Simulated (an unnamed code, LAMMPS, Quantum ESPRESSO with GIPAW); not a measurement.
# NMR parameters of a model of silicon aluminium oxynitride glass, Si5Al2Ca4O11N4, part 2 of 3

LAMMPS, the unnamed code and Quantum ESPRESSO with GIPAW; PBE.

So far: A classical quench; DFT relaxation.

## (2) DFT relaxation (continued)

Level of this step: DFT, PBE, plane-wave PAW, default files, scalar-relativistic, relaxation (unnamed code).

Step by step:

| step | energy less that of the first step (eV) | largest force component (eV/Å) | pressure (GPa) | volume (Å³) |
| --- | --- | --- | --- | --- |
| 1 | 0.0000 | 1.9648 | 3.39 | 348.96 |
| 2 | -0.9831 | 1.2493 | 3.09 | 345.75 |
| 3 | -1.2608 | 0.8398 | 0.95 | 347.91 |
| 4 | -1.3092 | 0.7829 | 0.06 | 349.49 |
| 5 | -1.3101 | 0.6099 | 0.10 | 349.85 |
| 6 | -1.3647 | 0.3598 | 0.00 | 351.19 |
| 7 | -1.3976 | 0.1333 | 0.02 | 349.87 |
| 8 | -1.4009 | 0.0822 | 0.00 | 350.06 |
| 9 | -1.4019 | 0.0237 | 0.00 | 350.02 |
| 10* | -1.4271 | 0.0236 | 0.10 | 350.02 |

Relaxation steps marked * repeat the geometry before them on a plane-wave basis chosen anew for their cell, so energy and pressure can jump there.

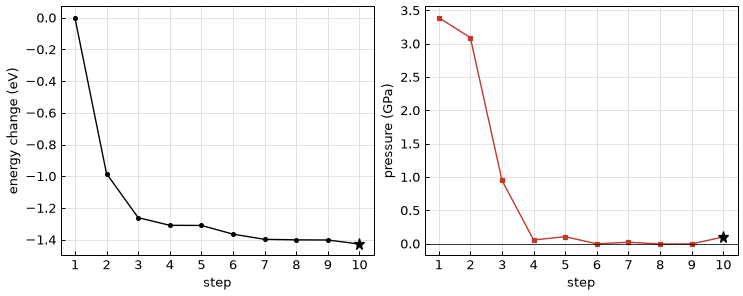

Energy and pressure along the relaxation. Stars mark steps on a basis chosen anew.

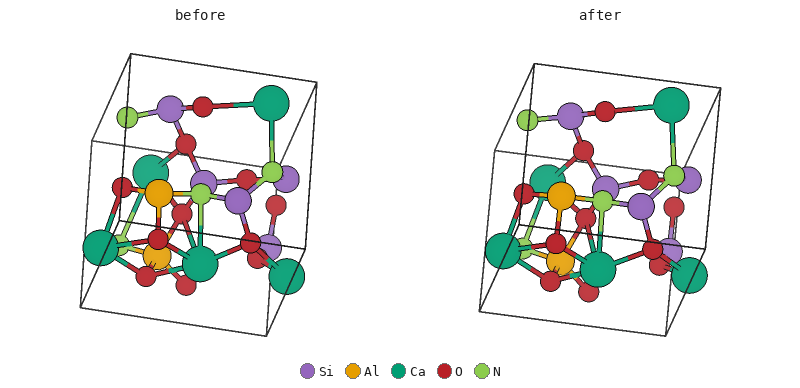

The structure before and after the relaxation, drawn at the same scale.

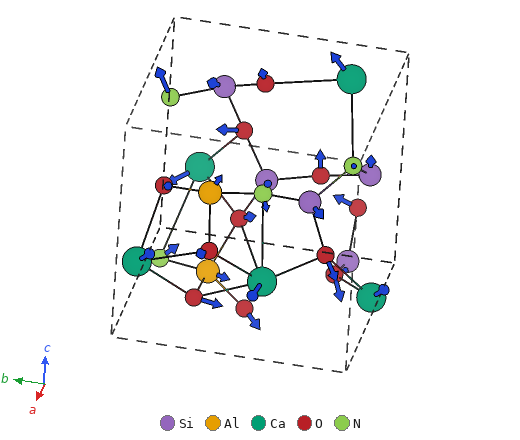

Displacements in the relaxation, exaggerated, measured against the changing cell; the longest in the cell stands for 0.36 Å. Some periodic images of atoms are drawn too.

| cell as run | before | after | change |
| --- | --- | --- | --- |
| a (Å) | 7.040 | 7.230 | +2.7 % |
| b (Å) | 7.040 | 7.043 | +0.0 % |
| c (Å) | 7.040 | 6.886 | -2.2 % |
| α (°) | 90.00 | 92.91 | +3.2 % |
| β (°) | 90.00 | 88.29 | -1.9 % |
| γ (°) | 90.00 | 90.09 | +0.1 % |
| volume (Å³/atom) | 13.42 | 13.46 | +0.3 % |

The atoms that moved most (Å, as changes of fractional coordinates times the final cell):

| atom | dx | dy | dz | length |
| --- | --- | --- | --- | --- |
| Ca11 | -0.223 | 0.106 | -0.259 | 0.358 |
| N26 | -0.219 | 0.142 | 0.094 | 0.278 |
| Ca8 | 0.151 | -0.119 | 0.168 | 0.255 |
| Ca10 | 0.122 | 0.165 | -0.074 | 0.218 |
| O12 | -0.055 | 0.190 | -0.052 | 0.205 |
| Ca9 | -0.091 | 0.142 | 0.098 | 0.195 |
| O21 | -0.013 | -0.186 | -0.038 | 0.191 |
| O16 | 0.123 | -0.079 | -0.118 | 0.188 |

The relaxed structure:

```xyz
26
Lattice="7.2293 -0.0046 0.1053 -0.0046 7.0403 -0.1765 0.1053 -0.1765 6.8831" Properties=species:S:1:pos:R:3 pbc="T T T"
Si    6.6268    0.1900    3.3248
Si    1.9206    5.0534    5.7447
Si    1.2889    2.2880    2.0804
Si    2.3240    0.4184    4.0592
Si    3.5252    3.2693    3.8099
Al    6.1259    4.3212    1.9550
Al    1.6525    5.2383    2.2071
Ca    3.9695    6.8699    0.8191
Ca    0.4415    1.5658    6.0358
Ca    6.0412    5.0157    5.1017
Ca    3.5380    3.3458    0.4230
O     3.3605    4.2286    5.1855
O     2.9077    6.4178    2.7546
O     7.2220    2.9906    1.4602
O     2.1922    5.2206    0.4845
O     5.6307    0.6939    2.1452
O     0.7281    3.9798    5.4997
O     6.0861    0.2153    4.9123
O     2.1408    1.5933    0.8416
O     3.3627    1.7142    4.3792
O     5.1952    4.8023    0.5340
O     5.0267    3.6780    3.2925
N     7.1550    5.5895    2.8039
N     2.3392    3.5591    2.6407
N     0.8949    1.1998    3.3610
N     1.8918    6.6584    5.2845
```

## (3) Electric field gradients

Nuclei with spin above ½ feel the field gradient, which sets the width and offset of their lines. It is a ground-state property, so one SCF run gives it.

This step: DFT, PBE, plane waves, default PAW files, scalar-relativistic, field gradients, on the relaxed atoms.

Contents of input.yaml:

```yaml
crystal:
  lattice:
    - [7.22926417, -0.00456602, 0.10533115]
    - [-0.00456602, 7.04033648, -0.17649243]
    - [0.10533115, -0.17649243, 6.88309876]
  atoms:
    - { symbol: Si, position: [0.90984217, 0.03936903, 0.47012086] }
    - { symbol: Si, position: [0.25375985, 0.73923631, 0.84968529] }
    - { symbol: Si, position: [0.17400929, 0.33281732, 0.30811679] }
    - { symbol: Si, position: [0.31297236, 0.07434933, 0.5868554] }
    - { symbol: Si, position: [0.47979937, 0.47868138, 0.55844418] }
    - { symbol: Al, position: [0.84358201, 0.62152299, 0.2870635] }
    - { symbol: Al, position: [0.2241583, 0.75262776, 0.33652664] }
    - { symbol: Ca, position: [0.54772597, 0.97954557, 0.13573321] }
    - { symbol: Ca, position: [0.04836183, 0.24455655, 0.88243271] }
    - { symbol: Ca, position: [0.82523317, 0.73169792, 0.74732354] }
    - { symbol: Ca, position: [0.48873294, 0.47721654, 0.06621263] }
    - { symbol: O, position: [0.45413445, 0.62002255, 0.76231341] }
    - { symbol: O, position: [0.39671452, 0.92230512, 0.41777658] }
    - { symbol: O, position: [0.99623704, 0.43063813, 0.20794295] }
    - { symbol: O, position: [0.30246783, 0.74385389, 0.08483636] }
    - { symbol: O, position: [0.77453743, 0.10664668, 0.30254232] }
    - { symbol: O, position: [0.08924814, 0.58572133, 0.81267362] }
    - { symbol: O, position: [0.83166315, 0.04871634, 0.70219291] }
    - { symbol: O, position: [0.29446629, 0.22959956, 0.12365764] }
    - { symbol: O, position: [0.45604681, 0.25972408, 0.63590271] }
    - { symbol: O, position: [0.71784428, 0.68469139, 0.08414584] }
    - { symbol: O, position: [0.68864312, 0.53493285, 0.48152908] }
    - { symbol: "N", position: [0.98422462, 0.80491593, 0.41294117] }
    - { symbol: "N", position: [0.3181811, 0.51555779, 0.39200102] }
    - { symbol: "N", position: [0.11674351, 0.18280755, 0.49119608] }
    - { symbol: "N", position: [0.25080445, 0.96568008, 0.78867255] }
  symmetry: { detect: false }
kpoints:
  mp_grid: { grid: [2, 2, 2] }
scf:
  occupations: { method: fixed }
hamiltonian:
  xc: pbe
  pseudopotentials: { kind: paw, frozen_core: stored }
output:
  forces: true
  stress: true
  efg:
    quadrupole_moments_barn: { Al: 0.1466, Ca: -0.0408, O: -0.02558, "N": 0.02044 }
```

On the command line:

```bash
> dft run input.yaml --threads 2 --pin off --max-ram 5120MiB --backend cpu --events-out ev --progress --plain --runs-dir out
```

Numbers of over 12 decimals in the logs are rounded to 6 here.

Output:

```text
[... set-up, SCF cycles and energies left out ...]
--- PAW observables at the nuclei: V_zz in 10²¹ V/m², potentials from the cell's mean, atoms counted from 1 ---
  atom   1  Si V_zz =    -2.557681   η = 0.9163   by run symmetry: not_imposed
            electrostatic potential = -1358.031903 V   contact ρ = none
  atom   2  Si V_zz =    -5.642297   η = 0.7497   by run symmetry: not_imposed
            electrostatic potential = -1357.341954 V   contact ρ = none
  atom   3  Si V_zz =    -1.752750   η = 0.1371   by run symmetry: not_imposed
            electrostatic potential = -1357.647606 V   contact ρ = none
  atom   4  Si V_zz =    -3.285921   η = 0.8125   by run symmetry: not_imposed
            electrostatic potential = -1357.367519 V   contact ρ = none
  atom   5  Si V_zz =    +2.598200   η = 0.9405   by run symmetry: not_imposed
            electrostatic potential = -1356.664646 V   contact ρ = none
  atom   6  Al V_zz =    -2.570729   η = 0.7128   by run symmetry: not_imposed   C_q = -9.1126 MHz
            electrostatic potential = -1228.387065 V   contact ρ = none
  atom   7  Al V_zz =    -3.210437   η = 0.5087   by run symmetry: not_imposed   C_q = -11.3803 MHz
            electrostatic potential = -1228.217695 V   contact ρ = none
  atom   8  Ca V_zz =    -4.289521   η = 0.8757   by run symmetry: not_imposed   C_q = +4.2318 MHz
            electrostatic potential = -2213.927338 V   contact ρ = none
  atom   9  Ca V_zz =    -4.437257   η = 0.9659   by run symmetry: not_imposed   C_q = +4.3775 MHz
            electrostatic potential = -2213.341138 V   contact ρ = none
  atom  10  Ca V_zz =    -2.383630   η = 0.8618   by run symmetry: not_imposed   C_q = +2.3515 MHz
            electrostatic potential = -2214.078848 V   contact ρ = none
  atom  11  Ca V_zz =    -8.363641   η = 0.2390   by run symmetry: not_imposed   C_q = +8.2511 MHz
            electrostatic potential = -2213.713867 V   contact ρ = none
  atom  12  O  V_zz =    +7.480603   η = 0.5755   by run symmetry: not_imposed   C_q = -4.6269 MHz
            electrostatic potential = -620.357394 V   contact ρ = none
  atom  13  O  V_zz =    +5.241027   η = 0.8886   by run symmetry: not_imposed   C_q = -3.2417 MHz
            electrostatic potential = -621.300472 V   contact ρ = none
  atom  14  O  V_zz =    +6.121983   η = 0.7850   by run symmetry: not_imposed   C_q = -3.7866 MHz
            electrostatic potential = -621.402223 V   contact ρ = none
  atom  15  O  V_zz =    +6.046538   η = 0.3770   by run symmetry: not_imposed   C_q = -3.7399 MHz
            electrostatic potential = -621.107447 V   contact ρ = none
  atom  16  O  V_zz =    +6.077864   η = 0.3454   by run symmetry: not_imposed   C_q = -3.7593 MHz
            electrostatic potential = -622.745876 V   contact ρ = none
  atom  17  O  V_zz =    +6.093353   η = 0.4743   by run symmetry: not_imposed   C_q = -3.7689 MHz
            electrostatic potential = -622.020263 V   contact ρ = none
  atom  18  O  V_zz =    +5.995053   η = 0.3435   by run symmetry: not_imposed   C_q = -3.7081 MHz
            electrostatic potential = -622.269038 V   contact ρ = none
  atom  19  O  V_zz =    +4.407405   η = 0.6779   by run symmetry: not_imposed   C_q = -2.7261 MHz
            electrostatic potential = -621.795721 V   contact ρ = none
  atom  20  O  V_zz =    +9.200718   η = 0.3314   by run symmetry: not_imposed   C_q = -5.6908 MHz
            electrostatic potential = -620.639193 V   contact ρ = none
  atom  21  O  V_zz =    +3.057984   η = 0.8111   by run symmetry: not_imposed   C_q = -1.8914 MHz
            electrostatic potential = -622.083158 V   contact ρ = none
  atom  22  O  V_zz =    +7.177002   η = 0.4680   by run symmetry: not_imposed   C_q = -4.4391 MHz
            electrostatic potential = -621.001989 V   contact ρ = none
  atom  23  N  V_zz =    -2.443411   η = 0.8587   by run symmetry: not_imposed   C_q = -1.2076 MHz
            electrostatic potential = -514.456818 V   contact ρ = none
  atom  24  N  V_zz =    -2.829649   η = 0.8479   by run symmetry: not_imposed   C_q = -1.3985 MHz
            electrostatic potential = -513.838430 V   contact ρ = none
  atom  25  N  V_zz =    -3.611518   η = 0.1811   by run symmetry: not_imposed   C_q = -1.7849 MHz
            electrostatic potential = -513.668151 V   contact ρ = none
  atom  26  N  V_zz =    +3.446339   η = 0.2998   by run symmetry: not_imposed   C_q = +1.7033 MHz
            electrostatic potential = -514.492289 V   contact ρ = none
```

Elapsed: 12 s, on 2 threads of Intel Xeon at 2.30GHz, shared host; peak memory 0.83 GiB; 16 s of CPU time.

The largest coupling is 11.4 MHz, on Al7 (Al[4]).

## (4) Ground state in pw.x

The magnetic response is built on the occupied wave functions of its own program, converged tightly since errors pass straight into the currents.

A patched development version of Quantum ESPRESSO. The PAW files were made with ld1.x from the pslibrary 1.0.0 recipes, with GIPAW reconstruction switched on.

Contents of scf.in:

```
&control
  calculation = 'scf'
  prefix = 'x'
  outdir = './tmp/'
  pseudo_dir = './'
/
&system
  ibrav = 0
  nat = 26
  ntyp = 5
  ecutwfc = 50
  ecutrho = 340
  nbnd = 76
  nosym = .true.
/
&electrons
  conv_thr = 1.0d-09
  mixing_beta = 0.7
  electron_maxstep = 100
/
ATOMIC_SPECIES
  Si 28.085 Si.pbe-n-kjpaw_psl.1.0.0-gipaw.UPF
  Al 26.982 Al.pbe-n-kjpaw_psl.1.0.0-gipaw.UPF
  Ca 40.078 Ca.pbe-spn-kjpaw_psl.1.0.0-gipaw.UPF
  O 15.999 O.pbe-n-kjpaw_psl.1.0.0-gipaw.UPF
  N 14.007 N.pbe-n-kjpaw_psl.1.0.0-gipaw.UPF
CELL_PARAMETERS angstrom
  7.22926417 -0.00456602 0.10533115
  -0.00456602 7.04033648 -0.17649243
  0.10533115 -0.17649243 6.88309876
ATOMIC_POSITIONS crystal
  Si 0.90984217 0.03936903 0.47012086
  Si 0.25375985 0.73923631 0.84968529
  Si 0.17400929 0.33281732 0.30811679
  Si 0.31297236 0.07434933 0.58685540
  Si 0.47979937 0.47868138 0.55844418
  Al 0.84358201 0.62152299 0.28706350
  Al 0.22415830 0.75262776 0.33652664
  Ca 0.54772597 0.97954557 0.13573321
  Ca 0.04836183 0.24455655 0.88243271
  Ca 0.82523317 0.73169792 0.74732354
  Ca 0.48873294 0.47721654 0.06621263
  O 0.45413445 0.62002255 0.76231341
  O 0.39671452 0.92230512 0.41777658
  O 0.99623704 0.43063813 0.20794295
  O 0.30246783 0.74385389 0.08483636
  O 0.77453743 0.10664668 0.30254232
  O 0.08924814 0.58572133 0.81267362
  O 0.83166315 0.04871634 0.70219291
  O 0.29446629 0.22959956 0.12365764
  O 0.45604681 0.25972408 0.63590271
  O 0.71784428 0.68469139 0.08414584
  O 0.68864312 0.53493285 0.48152908
  N 0.98422462 0.80491593 0.41294117
  N 0.31818110 0.51555779 0.39200102
  N 0.11674351 0.18280755 0.49119608
  N 0.25080445 0.96568008 0.78867255
K_POINTS automatic
  2 2 2 1 1 1
```

On the command line:

```bash
> mpirun -np 4 pw.x -nk 2 -in scf.in > scf.out
```

Output:

```text
bravais-lattice index     =            0
     lattice parameter (alat)  =      13.6628  a.u.
     unit-cell volume          =    2362.0658 (a.u.)^3
     number of atoms/cell      =           26
     number of atomic types    =            5
     number of electrons       =       152.00
     number of Kohn-Sham states=           76
     kinetic-energy cutoff     =      50.0000  Ry
     charge density cutoff     =     340.0000  Ry
     scf convergence threshold =      1.0E-09
     mixing beta               =       0.7000
     number of iterations used =            8  plain     mixing
     Exchange-correlation= SLA-PW-PBX-PBC
                           (   1   4   3   4   0   0   0)
[...]
Si                4.00    28.08500     Si( 1.00)
     Al                3.00    26.98200     Al( 1.00)
     Ca               10.00    40.07800     Ca( 1.00)
     O                 6.00    15.99900     O ( 1.00)
     N                 5.00    14.00700     N ( 1.00)

     No symmetry found
[...]
number of k points=     4
[...]
Dense  grid:   249981 G-vectors     FFT dimensions: (  81,  80,  80)

     Smooth grid:   112761 G-vectors     FFT dimensions: (  64,  60,  60)

     Check: negative core charge=   -0.000004

     Initial potential from superposition of free atoms

     starting charge     151.9732, renormalised to     152.0000
     Starting wfcs are  120 randomized atomic wfcs

     Self-consistent Calculation

     iteration #  1     ecut=    50.00 Ry     beta= 0.70
     Davidson diagonalization with overlap
     ethr =  1.00E-02,  avg # of iterations =  2.0

     total energy              =   -1415.22686140 Ry
     estimated scf accuracy    <       9.12194934 Ry

     iteration #  2     ecut=    50.00 Ry     beta= 0.70
     Davidson diagonalization with overlap
     ethr =  6.00E-03,  avg # of iterations =  7.5

     total energy              =   -1419.23728920 Ry
     estimated scf accuracy    <       7.68141828 Ry

     iteration #  3     ecut=    50.00 Ry     beta= 0.70
     Davidson diagonalization with overlap
     ethr =  5.05E-03,  avg # of iterations =  2.0

     total energy              =   -1419.10610821 Ry
     estimated scf accuracy    <       1.75461033 Ry

     iteration #  4     ecut=    50.00 Ry     beta= 0.70
     Davidson diagonalization with overlap
     ethr =  1.15E-03,  avg # of iterations =  8.2

     total energy              =   -1420.89852333 Ry
     estimated scf accuracy    <       1.81539507 Ry

     iteration #  5     ecut=    50.00 Ry     beta= 0.70
     Davidson diagonalization with overlap
     ethr =  1.15E-03,  avg # of iterations =  1.0

     total energy              =   -1420.48395582 Ry
     estimated scf accuracy    <       1.04215832 Ry

     iteration #  6     ecut=    50.00 Ry     beta= 0.70
     Davidson diagonalization with overlap
     ethr =  6.86E-04,  avg # of iterations =  4.5

     total energy              =   -1420.83691926 Ry
     estimated scf accuracy    <       0.04804508 Ry

[...]
total energy              =   -1420.83888908 Ry
[...]
iteration # 30     ecut=    50.00 Ry     beta= 0.70
     Davidson diagonalization with overlap
     ethr =  2.86E-12,  avg # of iterations =  2.0

     total energy              =   -1420.83888907 Ry
     estimated scf accuracy    <          4.0E-09 Ry

     iteration # 31     ecut=    50.00 Ry     beta= 0.70
     Davidson diagonalization with overlap
     ethr =  2.63E-12,  avg # of iterations =  4.5

     total energy              =   -1420.83888908 Ry
     estimated scf accuracy    <          1.4E-09 Ry

     iteration # 32     ecut=    50.00 Ry     beta= 0.70
     Davidson diagonalization with overlap
     ethr =  8.98E-13,  avg # of iterations =  2.5

     End of self-consistent calculation
     [one-electron energies left out]

!    total energy              =   -1420.83888907 Ry
     total all-electron energy =    -11411.448764 Ry
     estimated scf accuracy    <          8.3E-10 Ry

     The total energy is the sum of the following terms:
     one-electron contribution =    -303.45204566 Ry
     hartree contribution      =     235.06647382 Ry
     xc contribution           =    -192.46021036 Ry
     ewald contribution        =    -535.58541670 Ry
     one-center paw contrib.   =    -624.40769017 Ry

     convergence has been achieved in  32 iterations
[...]
JOB DONE.
```

[end of part 2 of 3]

[Banner, clock, file and message-heading lines were taken out of the pw.x and gipaw.x logs.]

[Logs are printed without paths, hosts, clocks, repeated set-up lines and the standing remarks that a program may print on its own settings, such as how far it seeks lower states.]

[Hosts, paths, dates, database ids (printed as entryN), source tags and the programs' standing remarks are cut or masked in the printed files.]

[Where a shifted k mesh is named, it is that of the shielding runs; field gradients and relaxations by the unnamed code can have run on the unshifted mesh.]

[This study's Quantum ESPRESSO runs used a patched development version (8.0dev).]
